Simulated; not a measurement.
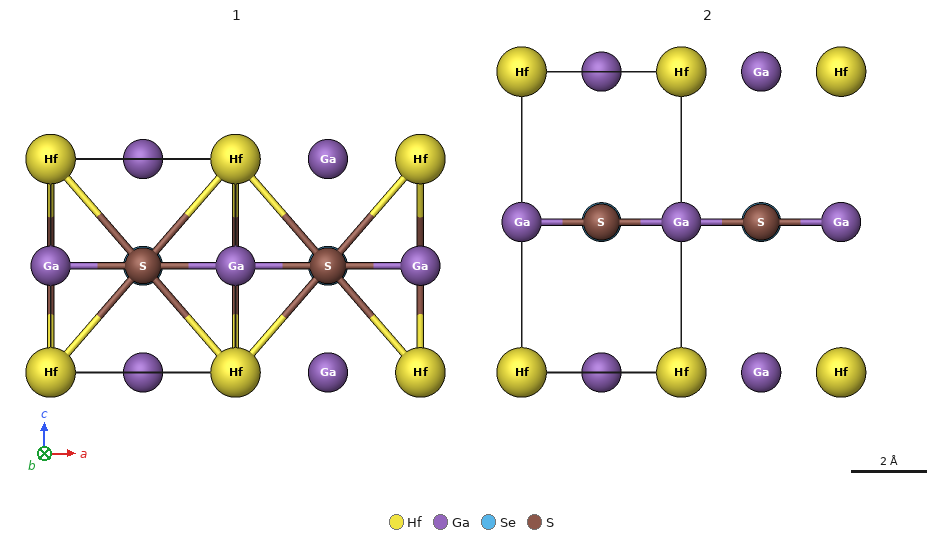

Two geometries of solid HfGa2SeS2 (a generated structure, set up in P4/mmm) (coarse preliminary run), drawn at one scale. One is the start of a relaxation, the other its converged end. A ball-and-stick model of the cell of the calculation, repeated 2 × 1 × 1 with one cell outlined, seen along the b axis.

The calculation used DFT PBE, scalar-relativistic, plane waves, PAW. Settings: plane-wave cutoff 420 eV; k-point mesh 4 × 4 × 2; occupations gaussian; smearing width 0.1 eV; no spin polarisation; cell and atoms relaxed; force threshold 0.04 eV/Å; at most 70 steps.

Which of the two is the end point?

Answer. Structure 1 is the relaxed one. The energy falls by 853 meV per atom in 10 accepted moves (13 points after the start). All forces vanish by symmetry, so only the cell relaxes. The pressure goes from 19.78 to 0.05 GPa. The line search rejected the trial step at point 9 of the run. The SCF was repeated twice at an unchanged geometry on a basis and grid sized afresh for the cell, which shifted the energy by 5.0 meV per atom at most. No atom moves by more than 0.005 Å relative to the cell. The drawn cell changes as follows: a = b 4.267 → 4.939 Å (+15.8 %), c 8.037 → 5.702 Å (−29.1 %); the volume changes by −4.9 %. Among the contacts that change: Ga–Hf 4.018 → 2.851 Å, Hf–S 4.550 → 3.772 Å, Ga–S 2.134 → 2.470 Å, S–Se 2.134 → 2.470 Å. The space group stays P4/mmm (No. 123). The run took 37 s on 1 thread of AMD EPYC 9R45 96-Core Processor (Zen 5) (shared host), peak memory 0.54 GiB.

Limits of the set-up: the k-point mesh is coarse for a cell with partly filled bands.
